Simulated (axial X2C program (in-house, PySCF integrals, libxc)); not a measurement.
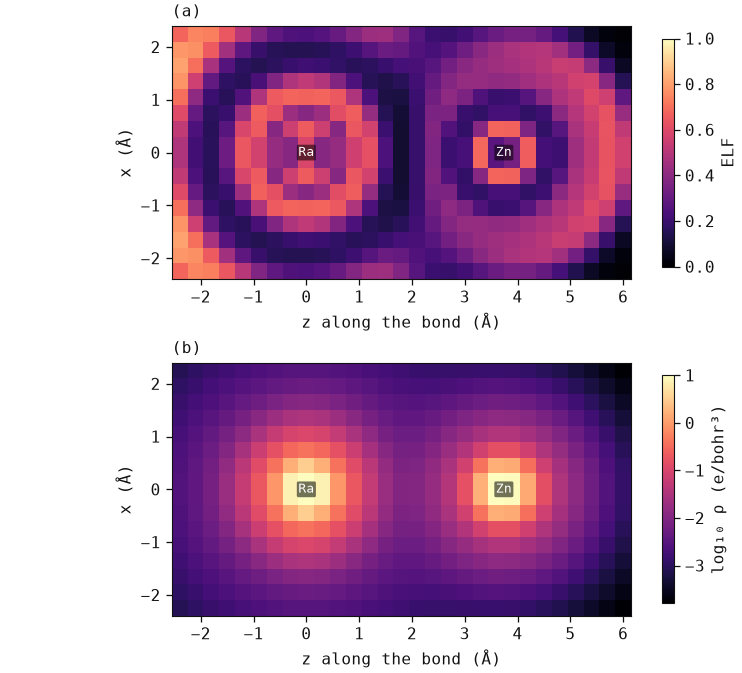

Figure 1. (a) electron localisation function; (b) electron density on a logarithmic scale, in a plane that holds the axis, at 3.74 Å, on points 0.3 Å apart (one half computed, the other mirrored); the structure near the nuclei is finer than these points.

## Relativistic diatomic calculation for RaZn⁻

RaZn⁻, single determinant with Ω = 1/2. Level asked for: PBE0, two-component X2C with atomic mean-field Coulomb and Gaunt terms, Ra dyall-av2z, Zn dyall-av2z (cores contracted) (axial X2C program (in-house, PySCF integrals, libxc)).

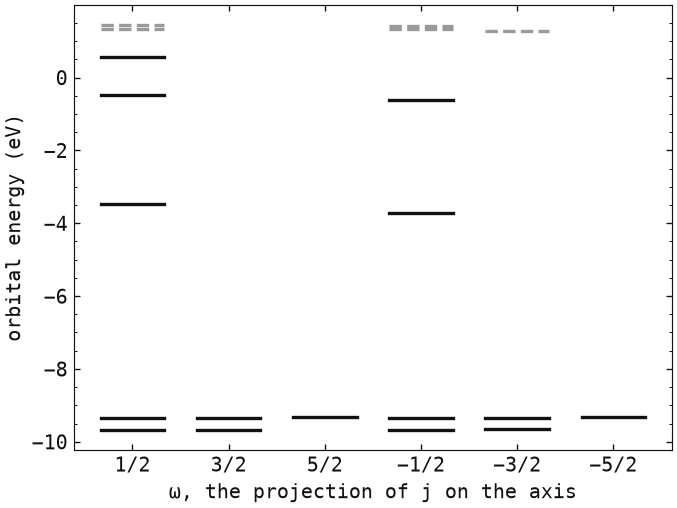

Figure 2. Orbital energies near the frontier at 3.74 Å, filled (solid) and empty (dashed). The highest filled spinor (1/2; 43 % Ra p, 43 % Zn p) lies at 0.57 eV, the lowest empty one (−3/2; 95 % Ra p, 5 % Zn p) at 1.27 eV. A filled level above zero is held only by the finite basis .

Input and output of the run follow.

## Input file
```
{"zs": [88, 30], "q": -1, "bas": ["dyall-av2z", "dyall-av2z"], "levels": ["PBE0", "HF", "M06", "r2SCAN0"], "cc": false, "r0": 3.19, "npts": 10, "nst": 2, "ntry": 6, "opt": {"maxit": 7}}
```

The line is the task of a batch: nuclear charges, charge, bases, the levels to run, a first guess of the distance and further settings. This report covers PBE0 with spin-orbit coupling. The log is that of the reference distance 3.741 Å, started from orbitals converged before.

Launched within a batch (the task file carries these settings):
```bash
python <driver script> task.json out
```

## The program's output
```
two-component X2C + atomic mean field  PBE0
basis functions 231  fitting functions 1368  grid points 5808
iter        total energy     max residual
   1     -26794.475169276     4.70e-06
   2     -26794.475169287     4.20e-06
   3     -26794.475169289     2.46e-06
   4     -26794.475169293     1.24e-06
   5     -26794.475169294     7.90e-07
converged
one-electron -37246.21616477  Coulomb 10624.64151798  exact exchange -127.87186014  xc functional -391.87138109  nuclear repulsion 373.43700530  atomic mean-field constant -26.59428658
```

## What the run reported

```tsv
quantity	value
outcome	5 of 6 points not converged
hardware	1 CPU thread, shared host
wall time	19 s
```

## What went wrong

This input holds a deliberate fault: few iterations (maxit = 7.0). 5 of the 6 points of the curve did not converge at the level reported and have no energy. The SCF at the reference distance, whose log is shown, did converge. The curve is incomplete.
